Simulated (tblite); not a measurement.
Geometry relaxation, with input and output: Si$_{4}$H$_{9}$OF (part 1 of 2)

- system: Si$_{4}$H$_{9}$OF
- method: GFN2-xTB geometry optimisation, gas phase (tblite 0.8.0)

It belongs to a series of runs on one base structure; here: constitutional isomer.

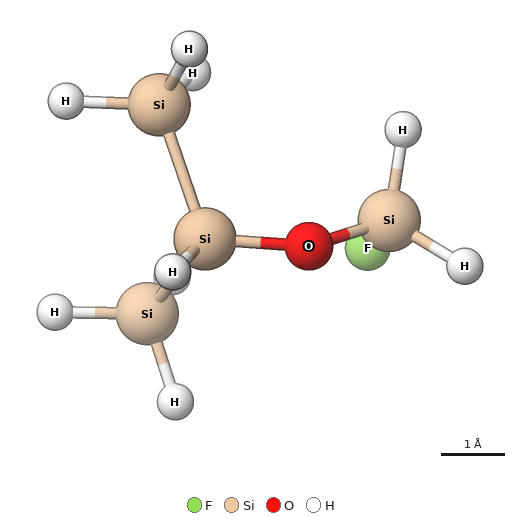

**Figure 1.** The starting structure (ball-and-stick view, seen at a tilt).

**Input**
```
{"job": {"kind": "relax", "xc": "GFN2-xTB", "basis": "xTB"}, "charge": 0, "multiplicity": 1}
F      2.489900    -0.399900    -0.995200
Si     2.418700     0.748200     0.118700
O      1.132500     0.414900     1.107900
Si    -0.468300    -0.039300     0.960500
Si    -1.670900     1.364100    -0.405100
Si    -0.697200    -2.121200    -0.032800
H      3.673300     0.733400     0.921100
H      2.229900     2.063000    -0.521100
H     -1.060600    -0.066900     2.335000
H     -3.086900     0.916300    -0.521300
H     -1.650500     2.748300     0.130100
H     -1.059800     1.391100    -1.764700
H     -0.235900    -2.073900    -1.432000
H     -2.115600    -2.538200    -0.021600
H      0.097100    -3.131900     0.710100
```

The first line tells a small driver script what to run in tblite; the rest is the geometry in Å.

Machine: 1 CPU thread, shared host.

Launched with:
```bash
OMP_NUM_THREADS=1 python <driver script> task.json out
```

**Output**
```
step      E/eV     max force
  0    -556.58046    1.337
  1    -556.64299    0.559
  2    -556.69980    0.782
  3    -556.72891    0.669
  4    -556.77430    0.494
  5    -556.79667    0.423
  6    -556.82328    0.393
  7    -556.84233    0.457
  8    -556.86075    0.369
  9    -556.87279    0.329
 10    -556.88168    0.239
 11    -556.88724    0.184
 12    -556.89074    0.173
 13    -556.89386    0.135
 14    -556.89678    0.157
 15    -556.89899    0.142
 16    -556.90033    0.109
 17    -556.90107    0.070
 18    -556.90170    0.081
 19    -556.90275    0.092
 20    -556.90461    0.160
 21    -556.90731    0.201
 22    -556.90996    0.156
 23    -556.91172    0.093
 24    -556.91298    0.094
 25    -556.91456    0.127
 26    -556.91697    0.181
 27    -556.91987    0.169
 28    -556.92222    0.087
 29    -556.92344    0.069
 30    -556.92419    0.070
 31    -556.92521    0.086
 32    -556.92672    0.109
 33    -556.92838    0.127
 34    -556.92948    0.093
 35    -556.93002    0.044
 36    -556.93039    0.056
 37    -556.93092    0.101
 38    -556.93176    0.137
 39    -556.93268    0.124
 40    -556.93323    0.063
 41    -556.93342    0.026
 42    -556.93352    0.031
 43    -556.93368    0.042
 44    -556.93395    0.066
 45    -556.93430    0.069
 46    -556.93456    0.045
 47    -556.93470    0.022
 48    -556.93478    0.020
 49    -556.93485    0.026
 50    -556.93492    0.033
 51    -556.93501    0.034
 52    -556.93511    0.030
 53    -556.93522    0.023
 54    -556.93528    0.017
 55    -556.93531    0.011
 56    -556.93532    0.011
 57    -556.93534    0.010
```

**Trajectory as extended XYZ (Å, eV, eV/Å), 32 of the 58 frames kept, from step=0 to step=57**
```
15
Properties=species:S:1:pos:R:3:forces:R:3 step=0 energy=-556.58046
F     2.4899   -0.3999   -0.9952   -0.0420   0.0650   0.0300
Si    2.4187    0.7482    0.1187   -0.3260   0.4450   1.2180
O     1.1325    0.4149    1.1079    0.5250   0.0960  -0.9320
Si   -0.4683   -0.0393    0.9605   -0.2630  -0.3330   0.1010
Si   -1.6709    1.3641   -0.4051    0.0650   0.4740  -0.0700
Si   -0.6972   -2.1212   -0.0328    0.4090  -0.1600   0.3070
H     3.6733    0.7334    0.9211   -0.6920  -0.2350  -0.2990
H     2.2299    2.0630   -0.5211   -0.0990  -0.4920   0.0290
H    -1.0606   -0.0669    2.3350    0.5300   0.1570  -0.1570
H    -3.0869    0.9163   -0.5213    0.4270   0.1720  -0.0110
H    -1.6505    2.7483    0.1301   -0.1640  -0.1490  -0.2870
H    -1.0598    1.3911   -1.7647   -0.2890   0.0780   0.2770
H    -0.2359   -2.0739   -1.4320   -0.0980  -0.1530   0.1280
H    -2.1156   -2.5382   -0.0216    0.2460   0.0270  -0.0350
H     0.0971   -3.1319    0.7101   -0.2280   0.0070  -0.3020
15
Properties=species:S:1:pos:R:3:forces:R:3 step=2 energy=-556.69980
F     2.4876   -0.3884   -0.9857   -0.0210   0.3720   0.3340
Si    2.4095    0.7630    0.1583    0.1150   0.0090  -0.4170
O     1.1415    0.4154    1.0716   -0.7500  -0.2140   0.0580
Si   -0.4772   -0.0524    0.9619    0.0220   0.0060  -0.2090
Si   -1.6664    1.3833   -0.4070    0.1420  -0.0310   0.1130
Si   -0.6795   -2.1278   -0.0210    0.0530   0.0200  -0.0330
H     3.6432    0.7213    0.9103   -0.0600  -0.2080   0.1640
H     2.2246    2.0404   -0.5202   -0.1090  -0.1490  -0.0530
H    -1.0338   -0.0587    2.3299    0.4240   0.1450   0.1000
H    -3.0664    0.9250   -0.5219    0.2180   0.1190  -0.0110
H    -1.6589    2.7447    0.1169   -0.1350   0.2360  -0.1150
H    -1.0736    1.3955   -1.7526   -0.1350   0.0960   0.0070
H    -0.2408   -2.0817   -1.4250   -0.0510  -0.1280   0.1030
H    -2.1024   -2.5365   -0.0230    0.2420   0.0330   0.0000
H     0.0881   -3.1350    0.6971    0.0440  -0.3080  -0.0410
15
Properties=species:S:1:pos:R:3:forces:R:3 step=4 energy=-556.77430
F     2.4848   -0.3572   -0.9592    0.0480  -0.1220  -0.1660
Si    2.4003    0.7762    0.1709   -0.2760  -0.1370  -0.0550
O     1.1044    0.4033    1.0411   -0.1190   0.0160   0.1300
Si   -0.4864   -0.0633    0.9483   -0.1660   0.0830  -0.1140
Si   -1.6521    1.3971   -0.3990    0.0990  -0.0780   0.1780
Si   -0.6611   -2.1323   -0.0128   -0.0450  -0.0590  -0.0520
H     3.6163    0.6954    0.9161    0.2300  -0.1530   0.4090
H     2.2112    2.0146   -0.5254   -0.1480   0.3520  -0.2140
H    -0.9793   -0.0409    2.3333    0.2840   0.1040   0.1600
H    -3.0348    0.9407   -0.5232   -0.0920   0.0190  -0.0090
H    -1.6760    2.7607    0.0974   -0.0760   0.3490  -0.0230
H    -1.0941    1.4066   -1.7441    0.0340   0.1060  -0.2250
H    -0.2478   -2.0980   -1.4132    0.0600  -0.0980  -0.0950
H    -2.0744   -2.5331   -0.0241    0.0240  -0.0280   0.0250
H     0.0845   -3.1617    0.6834    0.1430  -0.3540   0.0490
15
Properties=species:S:1:pos:R:3:forces:R:3 step=6 energy=-556.82328
F     2.4858   -0.3424   -0.9510    0.0530  -0.2580  -0.2920
Si    2.3804    0.7810    0.1806    0.0270   0.0270   0.1010
O     1.0713    0.3961    1.0252    0.3190   0.1580   0.1080
Si   -0.5052   -0.0685    0.9339   -0.1390  -0.0570   0.2030
Si   -1.6363    1.4080   -0.3846   -0.1250   0.2870  -0.1420
Si   -0.6469   -2.1427   -0.0083    0.0940  -0.2580   0.0180
H     3.6041    0.6655    0.9443   -0.1400  -0.0560   0.1990
H     2.1913    2.0149   -0.5419   -0.0930   0.1960  -0.0490
H    -0.9181   -0.0202    2.3456    0.1480   0.0550   0.1030
H    -3.0161    0.9541   -0.5247   -0.1710  -0.0120   0.0160
H    -1.6942    2.7935    0.0797   -0.0130   0.1340  -0.0400
H    -1.1085    1.4224   -1.7501    0.0540   0.0970  -0.0880
H    -0.2490   -2.1172   -1.4105    0.1120  -0.0740  -0.1480
H    -2.0527   -2.5330   -0.0232   -0.1800  -0.0960   0.0360
H     0.0895   -3.2035    0.6744    0.0550  -0.1420  -0.0250
15
Properties=species:S:1:pos:R:3:forces:R:3 step=7 energy=-556.84233
F     2.4876   -0.3425   -0.9545    0.0340  -0.1320  -0.1610
Si    2.3736    0.7823    0.1837    0.1550   0.0400  -0.0250
O     1.0633    0.3965    1.0237    0.3010   0.1460   0.0720
Si   -0.5156   -0.0710    0.9323    0.0090  -0.0750   0.2310
Si   -1.6327    1.4179   -0.3816   -0.2020   0.3300  -0.2430
Si   -0.6399   -2.1526   -0.0069    0.0950  -0.2550   0.0100
H     3.5977    0.6523    0.9617   -0.2920  -0.0130   0.0800
H     2.1811    2.0212   -0.5500   -0.0450   0.0140   0.0710
H    -0.8904   -0.0107    2.3536    0.0830   0.0350   0.0940
H    -3.0135    0.9590   -0.5248   -0.1410   0.0050   0.0250
H    -1.7016    2.8108    0.0722    0.0080   0.0530  -0.0480
H    -1.1124    1.4311   -1.7555    0.0440   0.0940   0.0020
H    -0.2466   -2.1266   -1.4133    0.1080  -0.0680  -0.0950
H    -2.0485   -2.5352   -0.0219   -0.1780  -0.1070   0.0380
H     0.0935   -3.2243    0.6709    0.0210  -0.0660  -0.0510
15
Properties=species:S:1:pos:R:3:forces:R:3 step=9 energy=-556.87279
F     2.4921   -0.3470   -0.9662    0.0060   0.0900   0.0580
Si    2.3701    0.7837    0.1810    0.1220  -0.0110  -0.1800
O     1.0626    0.4038    1.0265    0.0740   0.0480  -0.0350
Si   -0.5278   -0.0761    0.9385    0.2340   0.0440   0.0090
Si   -1.6374    1.4463   -0.3878   -0.1290   0.0380  -0.1050
Si   -0.6270   -2.1795   -0.0058   -0.0380  -0.0380  -0.0190
H     3.5735    0.6313    0.9946   -0.3240   0.0380  -0.0450
H     2.1631    2.0314   -0.5583    0.0410  -0.1990   0.1810
H    -0.8433    0.0060    2.3728   -0.0060   0.0020   0.0650
H    -3.0178    0.9674   -0.5238   -0.0730   0.0580   0.0210
H    -1.7127    2.8429    0.0583    0.0170   0.0080  -0.0470
H    -1.1154    1.4504   -1.7648    0.0270   0.0950   0.0670
H    -0.2367   -2.1454   -1.4214    0.0710  -0.0680   0.0580
H    -2.0500   -2.5447   -0.0176   -0.0200  -0.0930   0.0330
H     0.1022   -3.2624    0.6635   -0.0020  -0.0150  -0.0620
15
Properties=species:S:1:pos:R:3:forces:R:3 step=11 energy=-556.88724
F     2.4950   -0.3463   -0.9711    0.0180   0.0250  -0.0200
Si    2.3732    0.7832    0.1715   -0.0620  -0.0610  -0.0790
O     1.0701    0.4112    1.0251   -0.0510  -0.0110  -0.0410
Si   -0.5199   -0.0752    0.9420    0.1140   0.0860  -0.0960
Si   -1.6473    1.4607   -0.3959    0.0220  -0.1470   0.1080
Si   -0.6239   -2.1937   -0.0060   -0.0720   0.1170   0.0210
H     3.5435    0.6243    1.0083   -0.0690   0.0250   0.0480
H     2.1574    2.0260   -0.5515    0.0450  -0.0330   0.0540
H    -0.8224    0.0135    2.3849    0.0000  -0.0110  -0.0430
H    -3.0259    0.9748   -0.5220   -0.0660   0.0680   0.0060
H    -1.7165    2.8582    0.0491    0.0060   0.0000  -0.0420
H    -1.1144    1.4657   -1.7657    0.0210   0.0860   0.0200
H    -0.2271   -2.1585   -1.4220    0.0440  -0.0650   0.0900
H    -2.0524   -2.5555   -0.0134    0.0620  -0.0700   0.0260
H     0.1062   -3.2807    0.6561   -0.0100  -0.0080  -0.0520
15
Properties=species:S:1:pos:R:3:forces:R:3 step=13 energy=-556.89386
F     2.4975   -0.3449   -0.9752    0.0230  -0.0700  -0.1130
Si    2.3717    0.7798    0.1638   -0.0330  -0.0440   0.0360
O     1.0716    0.4141    1.0209   -0.0120  -0.0110  -0.0090
Si   -0.5099   -0.0703    0.9386   -0.0970   0.0020  -0.0240
Si   -1.6508    1.4595   -0.3936    0.0320  -0.0490   0.0740
Si   -0.6260   -2.1931   -0.0038    0.0070   0.0690   0.0590
H     3.5239    0.6230    1.0169    0.0430   0.0080   0.0900
H     2.1580    2.0211   -0.5448    0.0230   0.1090  -0.0500
H    -0.8129    0.0161    2.3864    0.0110  -0.0140  -0.1110
H    -3.0335    0.9829   -0.5207   -0.0350   0.0570   0.0070
H    -1.7178    2.8636    0.0417    0.0050  -0.0530  -0.0330
H    -1.1130    1.4784   -1.7636    0.0000   0.0580   0.0400
H    -0.2199   -2.1688   -1.4161    0.0310  -0.0460   0.0560
H    -2.0497   -2.5652   -0.0097    0.0320  -0.0520   0.0230
H     0.1065   -3.2883    0.6486   -0.0300   0.0370  -0.0460
15
Properties=species:S:1:pos:R:3:forces:R:3 step=15 energy=-556.89899
F     2.5010   -0.3473   -0.9852    0.0100  -0.0280  -0.0570
Si    2.3695    0.7741    0.1580    0.0570   0.0190   0.0200
O     1.0703    0.4151    1.0172    0.0070  -0.0190  -0.0190
Si   -0.5081   -0.0662    0.9338   -0.1240  -0.0630   0.0300
Si   -1.6520    1.4550   -0.3872   -0.0420   0.0830  -0.0570
Si   -0.6274   -2.1878    0.0016    0.0420  -0.0400   0.0250
H     3.5109    0.6226    1.0298    0.0260  -0.0030   0.0400
H     2.1605    2.0236   -0.5424    0.0290   0.0520  -0.0420
H    -0.8049    0.0171    2.3801   -0.0110  -0.0110  -0.0620
H    -3.0415    0.9937   -0.5191    0.0140   0.0430   0.0140
H    -1.7185    2.8641    0.0338    0.0070  -0.0580   0.0040
H    -1.1121    1.4925   -1.7586   -0.0150   0.0190   0.0630
H    -0.2120   -2.1803   -1.4071    0.0190  -0.0150   0.0220
H    -2.0451   -2.5767   -0.0050    0.0000  -0.0290   0.0210
H     0.1047   -3.2916    0.6397   -0.0180   0.0480  -0.0040
15
Properties=species:S:1:pos:R:3:forces:R:3 step=17 energy=-556.90107
F     2.5030   -0.3487   -0.9915    0.0060   0.0400   0.0170
Si    2.3708    0.7725    0.1561    0.0230   0.0160  -0.0120
O     1.0690    0.4140    1.0139   -0.0200  -0.0290  -0.0610
Si   -0.5133   -0.0674    0.9324   -0.0100  -0.0150  -0.0210
Si   -1.6544    1.4570   -0.3869   -0.0360   0.0340  -0.0330
Si   -0.6262   -2.1878    0.0048   -0.0050  -0.0430  -0.0170
H     3.5070    0.6217    1.0377    0.0020  -0.0050   0.0010
H     2.1630    2.0271   -0.5438    0.0420  -0.0210  -0.0080
H    -0.8015    0.0172    2.3751   -0.0370  -0.0080   0.0170
H    -3.0441    1.0008   -0.5177   -0.0100   0.0290   0.0070
H    -1.7187    2.8625    0.0309    0.0040   0.0160   0.0410
H    -1.1125    1.4997   -1.7537    0.0020   0.0060   0.0060
H    -0.2076   -2.1861   -1.4021    0.0160  -0.0020   0.0020
H    -2.0425   -2.5830   -0.0018    0.0010  -0.0200   0.0180
H     0.1036   -3.2916    0.6362    0.0220   0.0010   0.0440
15
Properties=species:S:1:pos:R:3:forces:R:3 step=18 energy=-556.90170
F     2.5037   -0.3481   -0.9929    0.0100   0.0460   0.0240
Si    2.3718    0.7727    0.1557   -0.0040   0.0060  -0.0070
O     1.0681    0.4129    1.0112   -0.0280  -0.0280  -0.0710
Si   -0.5156   -0.0685    0.9316    0.0200   0.0100  -0.0400
Si   -1.6561    1.4590   -0.3880   -0.0130  -0.0040   0.0070
Si   -0.6257   -2.1893    0.0053   -0.0210  -0.0250  -0.0190
H     3.5061    0.6212    1.0400    0.0000  -0.0040  -0.0050
H     2.1648    2.0277   -0.5447    0.0450  -0.0270  -0.0030
H    -0.8013    0.0171    2.3741   -0.0400  -0.0080   0.0260
H    -3.0449    1.0036   -0.5171   -0.0320   0.0230   0.0010
H    -1.7187    2.8624    0.0311    0.0020   0.0440   0.0500
H    -1.1127    1.5018   -1.7521    0.0110   0.0060  -0.0260
H    -0.2060   -2.1877   -1.4007    0.0160  -0.0010  -0.0070
H    -2.0418   -2.5853   -0.0004    0.0000  -0.0210   0.0150
H     0.1038   -3.2916    0.6364    0.0350  -0.0170   0.0560
15
Properties=species:S:1:pos:R:3:forces:R:3 step=20 energy=-556.90461
F     2.5083   -0.3427   -0.9991    0.0370   0.0300   0.0090
Si    2.3762    0.7735    0.1533   -0.0770  -0.0240   0.0310
O     1.0630    0.4060    0.9929   -0.0360  -0.0060  -0.0670
Si   -0.5244   -0.0720    0.9250    0.0590   0.0580  -0.0530
Si   -1.6647    1.4669   -0.3913    0.0670  -0.0820   0.1200
Si   -0.6252   -2.1972    0.0069   -0.0300   0.0260   0.0020
H     3.5012    0.6191    1.0504   -0.0090  -0.0060  -0.0220
H     2.1774    2.0286   -0.5484    0.0430  -0.0130   0.0040
H    -0.8047    0.0155    2.3701   -0.0320  -0.0060   0.0000
H    -3.0527    1.0188   -0.5144   -0.0880   0.0060  -0.0220
H    -1.7181    2.8651    0.0365   -0.0020   0.0940   0.0650
H    -1.1124    1.5127   -1.7467    0.0200   0.0070  -0.1030
H    -0.1968   -2.1959   -1.3948    0.0070  -0.0070  -0.0380
H    -2.0390   -2.5984    0.0074   -0.0140  -0.0290  -0.0020
H     0.1077   -3.2920    0.6418    0.0560  -0.0480   0.0780
15
Properties=species:S:1:pos:R:3:forces:R:3 step=22 energy=-556.90996
F     2.5217   -0.3297   -1.0127    0.0810  -0.0180  -0.0250
Si    2.3821    0.7734    0.1492   -0.0900  -0.0330   0.0390
O     1.0497    0.3910    0.9497   -0.0180   0.0510   0.0060
Si   -0.5395   -0.0762    0.9081    0.0240   0.0310  -0.0060
Si   -1.6795    1.4786   -0.3908    0.0890  -0.0460   0.1200
Si   -0.6262   -2.2121    0.0110    0.0160   0.0270   0.0390
H     3.4897    0.6155    1.0700   -0.0370  -0.0150  -0.0470
H     2.2090    2.0299   -0.5553    0.0230   0.0150   0.0210
H    -0.8168    0.0105    2.3589    0.0020   0.0010  -0.0700
H    -3.0762    1.0525   -0.5102   -0.0490   0.0050  -0.0410
H    -1.7162    2.8749    0.0534   -0.0020   0.0550   0.0550
H    -1.1103    1.5366   -1.7410   -0.0270  -0.0010  -0.0800
H    -0.1765   -2.2139   -1.3842   -0.0300  -0.0210  -0.0420
H    -2.0346   -2.6296    0.0241   -0.0180  -0.0330  -0.0350
H     0.1193   -3.2936    0.6593    0.0350  -0.0180   0.0670
15
Properties=species:S:1:pos:R:3:forces:R:3 step=24 energy=-556.91298
F     2.5334   -0.3229   -1.0198    0.0790  -0.0260  -0.0150
Si    2.3809    0.7721    0.1483   -0.0010  -0.0090  -0.0410
O     1.0405    0.3860    0.9280   -0.0070   0.0650   0.0670
Si   -0.5464   -0.0775    0.8988   -0.0240  -0.0350   0.0110
Si   -1.6826    1.4834   -0.3850   -0.0080   0.0530  -0.0190
Si   -0.6254   -2.2191    0.0150    0.0290  -0.0290   0.0170
H     3.4812    0.6121    1.0770   -0.0390  -0.0230  -0.0350
H     2.2265    2.0306   -0.5574    0.0040   0.0190   0.0350
H    -0.8222    0.0083    2.3495    0.0070   0.0060  -0.0530
H    -3.0891    1.0706   -0.5105    0.0560   0.0230  -0.0290
H    -1.7156    2.8828    0.0653    0.0070  -0.0230   0.0340
H    -1.1120    1.5487   -1.7415   -0.0720  -0.0060   0.0260
H    -0.1685   -2.2244   -1.3806   -0.0510  -0.0260   0.0030
H    -2.0324   -2.6472    0.0304    0.0160  -0.0210  -0.0410
H     0.1272   -3.2954    0.6722    0.0030   0.0320   0.0390
15
Properties=species:S:1:pos:R:3:forces:R:3 step=26 energy=-556.91697
F     2.5556   -0.3178   -1.0286    0.0360  -0.0120   0.0200
Si    2.3764    0.7694    0.1443    0.0660   0.0100  -0.0930
O     1.0287    0.3882    0.9106    0.0120   0.0470   0.0560
Si   -0.5556   -0.0818    0.8885   -0.0140  -0.0480  -0.0430
Si   -1.6847    1.4935   -0.3779   -0.0980   0.0860  -0.1260
Si   -0.6211   -2.2302    0.0214   -0.0060  -0.0630  -0.0320
H     3.4670    0.6042    1.0811   -0.0120  -0.0320   0.0010
H     2.2449    2.0333   -0.5563   -0.0230   0.0150   0.0320
H    -0.8249    0.0076    2.3347   -0.0140   0.0060   0.0400
H    -3.0977    1.0927   -0.5147    0.1140   0.0330  -0.0050
H    -1.7149    2.8925    0.0824    0.0220  -0.0690   0.0180
H    -1.1220    1.5615   -1.7421   -0.0790   0.0040   0.0960
H    -0.1658   -2.2395   -1.3777   -0.0510  -0.0320   0.0540
H    -2.0280   -2.6687    0.0320    0.0630  -0.0050  -0.0310
H     0.1376   -3.2969    0.6919   -0.0150   0.0620   0.0130
15
Properties=species:S:1:pos:R:3:forces:R:3 step=28 energy=-556.92222
F     2.5942   -0.3105   -1.0447   -0.0240  -0.0050   0.0460
Si    2.3742    0.7649    0.1324    0.0520   0.0190  -0.0350
O     1.0119    0.3930    0.8802    0.0250   0.0110  -0.0310
Si   -0.5717   -0.0905    0.8669    0.0350   0.0260  -0.0750
Si   -1.6964    1.5142   -0.3739   -0.0560   0.0080  -0.0640
Si   -0.6161   -2.2518    0.0303   -0.0310  -0.0180  -0.0370
H     3.4424    0.5906    1.0907    0.0250  -0.0440   0.0300
H     2.2771    2.0397   -0.5529   -0.0570   0.0120   0.0100
H    -0.8340    0.0052    2.3119   -0.0230   0.0010   0.0810
H    -3.1095    1.1339   -0.5206    0.0380   0.0080   0.0060
H    -1.7111    2.9028    0.1124    0.0300  -0.0480   0.0150
H    -1.1414    1.5860   -1.7360   -0.0370   0.0300   0.0280
H    -0.1611   -2.2680   -1.3675   -0.0270  -0.0460   0.0370
H    -2.0169   -2.7080    0.0355    0.0580  -0.0050  -0.0160
H     0.1539   -3.2936    0.7249   -0.0100   0.0520   0.0040
```

The GFN2-xTB geometry optimisation behind this (15 atoms in its input) took 0.81 s of wall time on one thread of Arm Neoverse N1, with a peak memory of 0.18 GiB. The machine was shared, so the time is rough.
